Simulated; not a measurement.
# Is the response still linear at 0.25 V/Å? 1T-SbSBr under In2Se2, AC

The dipole of a slab grows in proportion to a weak field along its normal. Does the weak-field slope carry to a strong field?

**Method.** Plane waves with PAW datasets (the program's set soft_2), PBE-D3(BJ); atoms held at their relaxed places, 18 Å of vacuum, dipole correction, cell area 13.82 Å², 12×12 k-points, smearing 0.05 eV. Without field the slab has a gap of 0.93 eV.

| run | field (V/Å) | dipole (e·Å) |
| --- | --- | --- |
| run 1 | −0.03 | −0.01816 |
| run 2 | 0.00 | 0.01036 |
| run 3 | 0.03 | 0.03886 |
| run 4 | 0.25 | ? |

**Question.** What value belongs in the row marked “?”, and how far can the other rows tell?

A least-squares line through the 3 rows shown has slope 0.950333 and intercept 0.010353; no row lies more than 0.00001 e·Å off it. A perfect conductor with that slope would be 180.95 × 0.95033 / 13.82 = 12.44 Å thick. At 0.25 it gives 0.950333 × 0.25 + 0.010353 = 0.24794 e·Å, beyond the rows fitted. Rounding and scatter of the rows alone allow about ±0.00006 e·Å there.

The run itself gives 0.24825 e·Å: a miss of +0.00031 e·Å. That is under 1 % of the induced dipole, so the response is still linear.

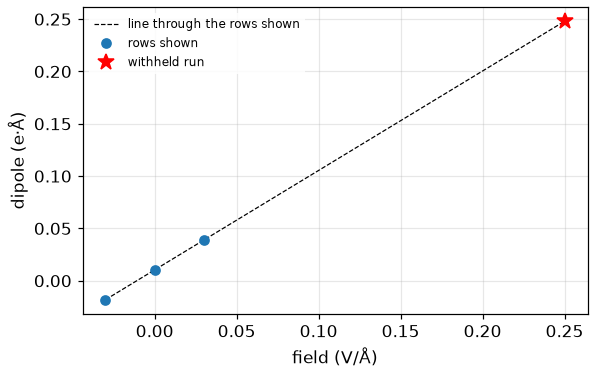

The fit and the withheld run.

**Limits.** Ions are held, so this is the electronic response. Of the series that stay linear within 1 %, this collection keeps about one in seven, and it keeps all that bend. Spin-orbit coupling is left out, which changes the bands of elements this heavy.

Wall times in the study that this comes from, which may hold more runs than are used here (In2SbSe2SBr, 7 atoms, k-mesh 12×12×1, cutoff 420 eV), all on 4 threads of Arm Neoverse N1, shared host:

| run | level | runs | wall time |
| --- | --- | --- | --- |
| cell relaxation | PBE-D3(BJ) | 1 | 6.4 min |
| SCF, bands and DOS | PBE-D3(BJ) | 2 | 65 to 68 s each |
| SCF and bands | PBE-D3(BJ) | 4 | 49 to 51 s each |
| SCF and bands | PBE, spin-orbit | 2 | 5.5 to 7.5 min each |
